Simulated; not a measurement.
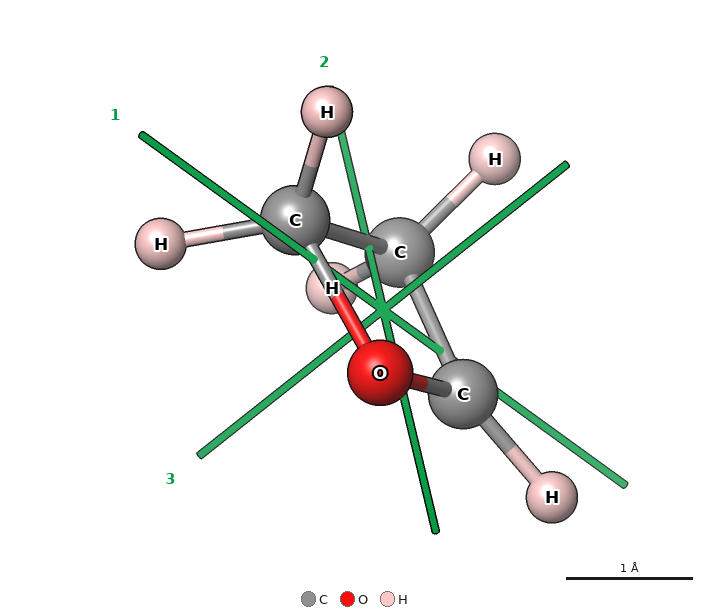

The three principal axes of inertia are drawn and numbered. Depth is shown by fading: the farther an atom, the more it takes the colour of the background. State: charge +1, singlet. The geometry was computed by an optimisation with PBE0-D4/def2-TZVP. No frequency run is at hand to confirm it as a minimum. Masses are those of the most abundant isotopes; constants are for the rigid equilibrium geometry.

Q: Which line is the a axis (least moment of inertia), which b and which c?

A: a is line 2, b is line 1, c is line 3; the moments are 36.0, 40.0, 69.5 u Å².

Q: Classify the rotor and give the rotational constants (MHz).

A: An asymmetric top (Cs): A = 14019, B = 12642, C = 7268 MHz. Ray's parameter κ is 0.59, nearer the oblate limit.

Run time: the PBE0-D4/def2-TZVP relaxation behind this (9 atoms in its input) took 17 s of wall time on 2 threads of Arm Neoverse V1. The host was shared, and the program was a development build.
